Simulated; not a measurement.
**C$_{2}$H$_{3}$ClF$_{2}$Zn (SMILES FC(F)[CH2][Zn][Cl]): density, localisation and related maps**

```xyz
9

C    -1.7816   -0.0057    0.1047
C    -0.6416   -0.6887    0.8087
Cl   -2.0664   -2.3696    4.2281
F    -2.7739   -0.9195   -0.1743
F    -2.3328    0.9521    0.9270
Zn   -1.3554   -1.4825    2.4400
H    -1.5147    0.4962   -0.8551
H     0.1545    0.0460    1.0457
H    -0.2016   -1.4678    0.1536
```

Geometry: PBE-D3(BJ)/def2-SVP.

Theory: isolated molecule in a Gaussian basis; Kohn-Sham density functional theory, functional PBE0.

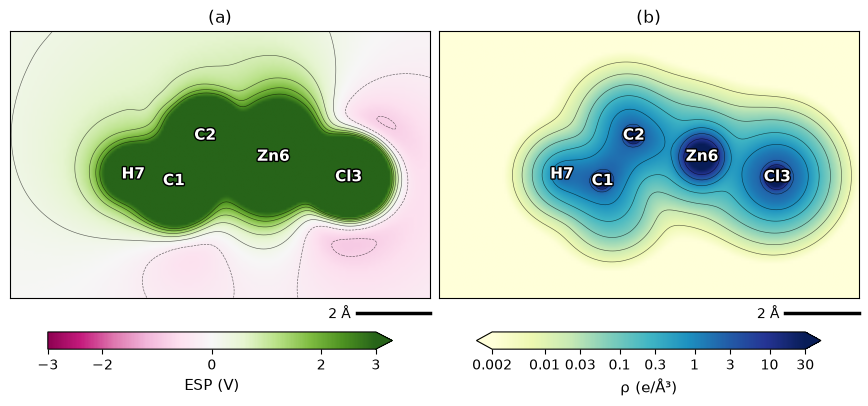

Figure 1. (a) electrostatic potential; (b) electron density on the plane of atoms C2, C1 and H7.

What do the fields say about this system?

Atoms in the plane: C, Cl, Zn and H.
C–C (1.50 Å): ρ is about 1.8 e/Å³ halfway.
C–Zn (1.95 Å): ρ at the midpoint is about 0.75 e/Å³.
Zn–Cl (2.12 Å): ρ is about 0.66 e/Å³ halfway.
C–H (1.12 Å): ρ is about 2.1 e/Å³ halfway.
In this plane, outside the dense part of the molecule, the potential is most negative (−0.9 V) near Cl3.

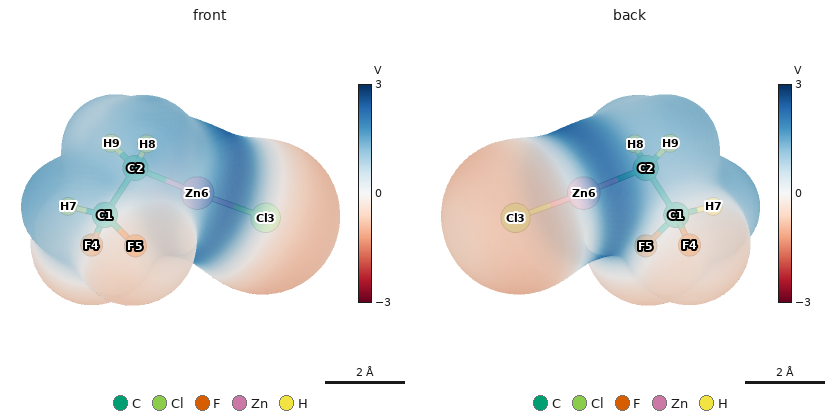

Figure 2. The electrostatic potential painted on the density surface at 0.002 e/bohr³, seen from the front and from behind; red is negative and blue positive.

Which sites attract a positive test charge, and which a negative one?

A positive charge is drawn to the negative regions and a negative charge to the positive ones. The most negative region (about −0.9 V) lies over Cl3, the most positive (about +2.3 V) over Zn6.

What dipole moment does the calculation give?

Its dipole moment is 3.86 D.

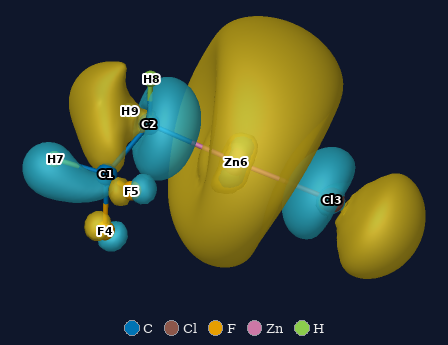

Figure 3. The LUMO at ±0.06 Å⁻³ᐟ² (yellow and cyan are the two phases), seen at a tilt.

Where does this orbital lie, and at what energy?

By Hirshfeld shares it lies mainly on Zn6 (about 55 %), Cl3 (about 20 %) and C2 (about 15 %). Its energy is −0.77 eV.

The run behind this (9 atoms in its input) took 12 s (wall time) on 2 threads of AMD EPYC 7R43 (Zen 3). Command: `dft run input.yaml --threads 2 --pin off --max-ram 4350MiB --events-out events.jsonl --progress --plain --runs-dir runs`. The host was shared, so the time is rough. The program was a development build.
